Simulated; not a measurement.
GaH₂ClO: frequency calculation

System: GaH₂ClO, SMILES [OH][GaH][Cl].
Method: MP2/6-31G*, RHF.

The geometry was optimised with MP2/6-31G*. Figures and captions count atoms from 1; the log counts them from 0 in places.

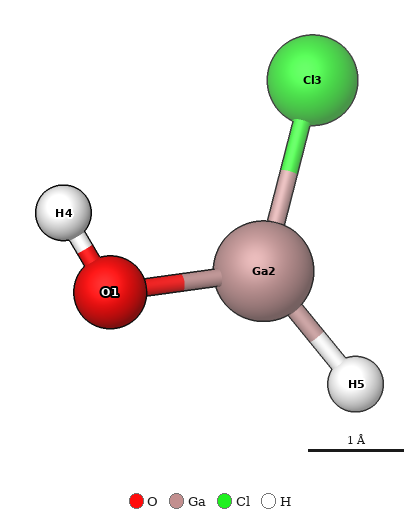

Figure 1. The structure as given in the input (ball-and-stick view, seen at a tilt; atoms are numbered from 1 in the order of the input). Sticks mark near contacts. Bond lengths as drawn: Cl–Ga 2.15 Å, Ga–H 1.55 Å, Ga–O 1.78 Å and H–O 0.97 Å.

The input
```yaml
crystal:
  periodic: [false, false, false]
  atoms:
    - symbol: O
      position_ang: [-1.160561, 0.530646, -0.501226]
    - symbol: Ga
      position_ang: [0.468932, 0.201529, 0.146382]
    - symbol: Cl
      position_ang: [0.942251, -1.863231, 0.510812]
    - symbol: H
      position_ang: [-1.680997, -0.282544, -0.625607]
    - symbol: H
      position_ang: [1.480375, 1.339900, 0.428138]
basis:
  gaussian:
    orbitals: "6-31G*"
phonons:
  temperatures:
    t_min: 298.15
    t_max: 298.15
    t_step: 1
correlation:
  method: mp2
```

Launched with:
```bash
dft run input.yaml --threads 1 --pin off --max-ram 3480MiB --events-out events.jsonl --progress --plain --runs-dir runs
```

The program's output
```
Functional definition: HF
  name "HF"
  exchange = exact_x
  correlation = 0
these checks for a lower state are left out or cut short: cluster_reference
742 factors; integrals over basis functions are off by at most 3.5e-4 eV
mean field evaluation 1: about -66897.6936 eV, gradient 3.7e1 eV
mean field evaluation 2: about -66897.7324 eV, gradient 3.7e1 eV
mean field evaluation 4: about -66900.5773 eV, gradient 2.5e0 eV
mean field evaluation 8: about -66900.6022 eV, gradient 1.4e-4 eV
mean field -66900.60219148 eV, -2458.5517836801 hartree, gradient 8.1e-6 eV, S^2 0.000000; 0 other end points of the search recorded, 0 dependent functions left out
15 core orbitals not correlated: weight in the atoms' cores, before any rotation towards them, 1.000 or more for the frozen orbitals, at most 0.000 for the correlated occupied ones
reference -66900.60219148 eV, -2458.5517836801 hartree; 14, 14 occupied and 44, 44 virtual orbitals, 742 factors
second order -15.14899576 eV of doubles, -0.00000000 eV of singles
the calculation of the forces begins
these checks for a lower state are left out or cut short: starts, cluster_reference, orbital_swaps, neighbouring_geometries, increment
742 factors; integrals over basis functions are off by at most 3.5e-4 eV
mean field evaluation 16: about -66900.6015 eV, gradient 4.5e-5 eV
mean field -66900.60145171 eV, -2458.5517564940 hartree, gradient 1.6e-6 eV, S^2 0.000000; 0 other end points of the search recorded, 0 dependent functions left out
[... from here on the field's lines of each further geometry are left out, up to the last ...]
15 core orbitals not correlated: weight in the atoms' cores, before any rotation towards them, 1.000 or more for the frozen orbitals, at most 0.000 for the correlated occupied ones
reference -66900.60223692 eV, -2458.5517853500 hartree; 14, 14 occupied and 44, 44 virtual orbitals, 742 factors
second order -15.14894632 eV of doubles, -0.00000000 eV of singles
the calculation of the forces begins
these checks for a lower state are left out or cut short: starts, cluster_reference, orbital_swaps, neighbouring_geometries, increment
742 factors; integrals over basis functions are off by at most 3.5e-4 eV
mean field -66900.60213736 eV, -2458.5517816910 hartree, gradient 8.8e-7 eV, S^2 0.000000; 0 other end points of the search recorded, 0 dependent functions left out
15 core orbitals not correlated: weight in the atoms' cores, before any rotation towards them, 1.000 or more for the frozen orbitals, at most 0.000 for the correlated occupied ones
reference -66900.60213736 eV, -2458.5517816910 hartree; 14, 14 occupied and 44, 44 virtual orbitals, 742 factors
second order -15.14904545 eV of doubles, -0.00000000 eV of singles
the calculation of the forces begins
Total energy: -66915.75118724 eV, -2459.1084990060 hartree
Atom 0 at    -1.160561     0.530646    -0.501226 Å, force    -0.000230    -0.000051     0.000077 eV/Å
Atom 1 at     0.468932     0.201529     0.146382 Å, force    -0.000809    -0.000577    -0.000254 eV/Å
Atom 2 at     0.942251    -1.863231     0.510812 Å, force     0.000105     0.000746     0.000002 eV/Å
Atom 3 at    -1.680997    -0.282544    -0.625607 Å, force     0.000628     0.000179     0.000084 eV/Å
Atom 4 at     1.480375     1.339900     0.428138 Å, force     0.000305    -0.000297     0.000091 eV/Å
Dipole moment:    -0.031840     0.082999    -0.019431 e Å
Vibrations: 166.41 388.98 423.65 506.80 607.75 716.00 886.53 2080.03 3786.41 cm⁻¹, zero-point energy 0.592803 eV
Checks for a lower state left out: cluster_reference
```

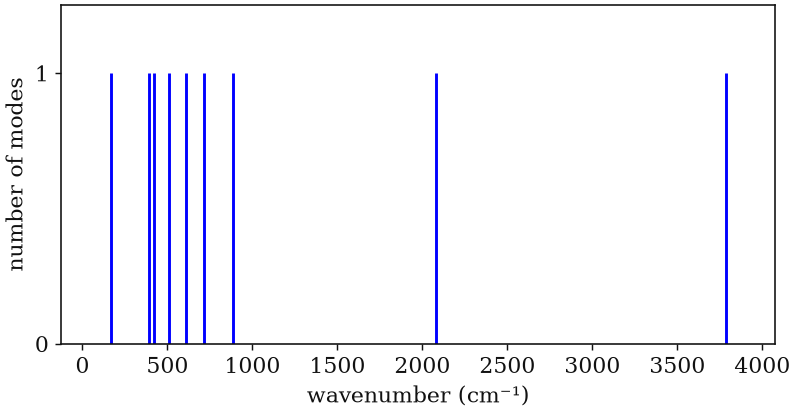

Figure 2. Harmonic vibrational wavenumbers from the force constants; neighbouring modes closer than 16 cm⁻¹ are counted in one stick. 9 modes from 166 to 3786 cm⁻¹, none imaginary.

Summary

```tsv
quantity	value
outcome	converged
total energy	−2459.108499 hartree
SCF energy	−2458.551784 hartree
MP2 energy	−2459.108499 hartree
correlation energy	−0.556715 hartree
basis functions	73
largest force	0.001 eV/Å
SCF solution under orbital rotations	stable
zero-point energy	0.021785 hartree
wavenumbers, lowest and highest	166 and 3786 cm⁻¹
hardware	1 thread of Arm Neoverse V1, 112 GiB of memory available, shared host
wall time	83 s
peak memory	0.15 GiB
```
